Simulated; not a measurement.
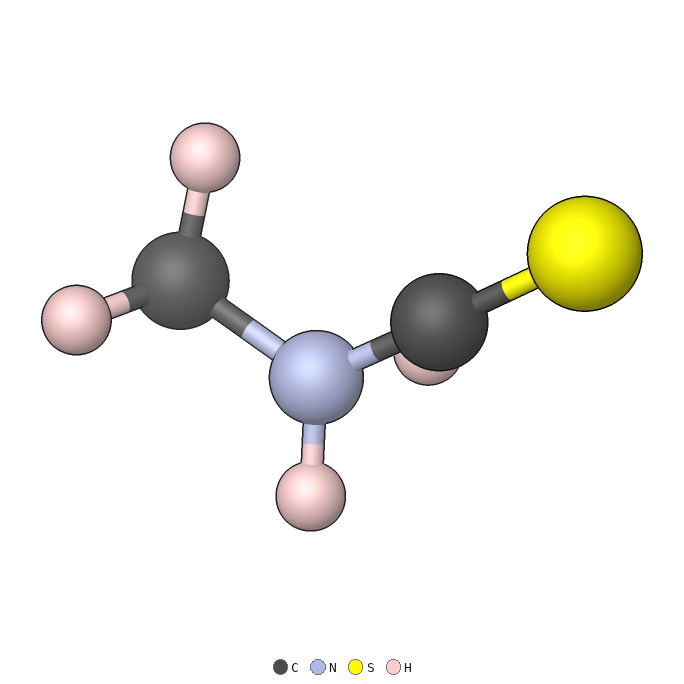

Starting geometry of the run.

The calculation was set up as follows.

```yaml
crystal:
  periodic: [false, false, false]
  atoms:
    - {symbol: C, position_ang: [-0.426730, 0.889974, -0.153243]}
    - {symbol: N, position_ang: [-0.214180, -0.520452, 0.237993]}
    - {symbol: C, position_ang: [0.877642, -1.140937, 0.090670]}
    - {symbol: S, position_ang: [2.188800, -1.861803, -0.094008]}
    - {symbol: H, position_ang: [0.172718, -1.195702, -0.421360]}
    - {symbol: H, position_ang: [-0.702326, 1.454922, 0.736293]}
    - {symbol: H, position_ang: [0.496008, 1.280202, -0.575440]}
    - {symbol: H, position_ang: [-0.995195, -1.025863, 0.652316]}
basis:
  gaussian: {orbitals: def2-SVP}
total_charge: 1
hamiltonian: {xc: pbe, dispersion: d4}
relax: {f_tol: 0.03, max_steps: 250}
```

It was started with:

```sh
dft run in.yaml --threads 2 --pin off --events-out ev --progress --plain --max-ram 4352MiB
```

Result (its end):

```
mean field -14440.69026064 eV, -530.6855788270 hartree, gradient 2.2e-5 eV, S^2 0.000000; 2 other end points of the search recorded, 0 dependent functions left out
the calculation of the forces begins
reference -14440.69028679 eV, -530.6855797880 hartree; 19, 19 occupied and 61, 61 virtual orbitals, 925 factors
Total energy: -14440.82374039 eV, -530.6904841173 hartree
Atom 0 at    -0.092875     0.901098     0.338222 Å, force    -0.001670    -0.000667     0.000490 eV/Å
Atom 1 at    -0.313510    -0.361261     0.153984 Å, force    -0.000732     0.004996     0.001296 eV/Å
Atom 2 at     0.664447    -1.365127    -0.259210 Å, force    -0.002910    -0.006327    -0.000232 eV/Å
Atom 3 at     2.214070    -1.050553    -0.557242 Å, force     0.001676    -0.001456    -0.000885 eV/Å
Atom 4 at     0.181905    -2.359525    -0.334076 Å, force     0.004170     0.001974    -0.000583 eV/Å
Atom 5 at    -0.919907     1.559542     0.652219 Å, force     0.000371    -0.000087    -0.000164 eV/Å
Atom 6 at     0.934699     1.277565     0.170812 Å, force     0.001441     0.002598     0.000060 eV/Å
Atom 7 at    -1.272092    -0.721398     0.308512 Å, force    -0.002347    -0.001030     0.000017 eV/Å
Dipole moment:    -1.015454     0.447528     0.317580 e Å
```

Run time: the calculation behind this (8 atoms in its input) took 46 s of wall time on 2 threads of Arm Neoverse N1. The host was shared with other jobs. The program was a development build.
